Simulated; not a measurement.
## SiH$_{2}$S: single-point calculation

- system: SiH$_{2}$S
- method: PBEsol/aug-pcseg-1, RKS

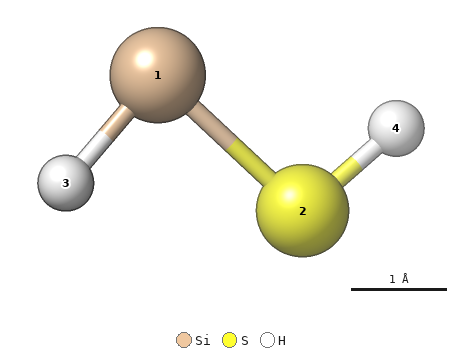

*The structure (ball-and-stick view, seen at a tilt; atoms are numbered from 1 in the order of the input).*

## Results in brief

| quantity | value |
| --- | --- |
| outcome | converged |
| total energy | −687.344743 hartree |
| basis functions | 72 |
| SCF solution under orbital rotations | stable |
| hardware | 1 thread of Intel Xeon @ 2.50GHz (Skylake/Cascade Lake), 189 GiB of memory available, shared host |
| wall time | 2.3 s |
| peak memory | 0.1 GiB |

## Input file
```yaml
crystal:
  periodic: [false, false, false]
  atoms:
    - symbol: Si
      position_ang: [-4.229470, -0.134060, -1.389850]
    - symbol: S
      position_ang: [-2.193600, -0.147590, -1.964000]
    - symbol: H
      position_ang: [-4.063300, -1.546970, -0.840590]
    - symbol: H
      position_ang: [-2.153460, 1.088370, -2.495040]
basis:
  gaussian:
    orbitals: aug-pcseg-1.json
hamiltonian:
  xc: pbesol
```

Run as:
```bash
dft run run.yaml --threads 1 --pin off --max-ram 2610MiB --events-out events.jsonl --progress --plain --runs-dir runs
```

## The program's output
```
Functional definition: PBEsol
  name "PBEsol"
  exchange = pbesol_x
  correlation = pbesol_c
688 factors; their error is unknown
mean field evaluation 1: about -18702.4870 eV, gradient 1.7e1 eV
mean field evaluation 2: about -18701.8251 eV, gradient 2.3e1 eV
mean field evaluation 4: about -18703.6150 eV, gradient 1.7e0 eV
mean field evaluation 8: about -18703.6032 eV, gradient 2.0e-2 eV
mean field -18703.60321587 eV, -687.3447404257 hartree, gradient 2.0e-5 eV, S^2 0.000000; 0 other end points of the search recorded, 0 dependent functions left out
reference -18703.60328571 eV, -687.3447429922 hartree; 16, 16 occupied and 56, 56 virtual orbitals, 688 factors
Total energy: -18703.60328571 eV, -687.3447429922 hartree
```
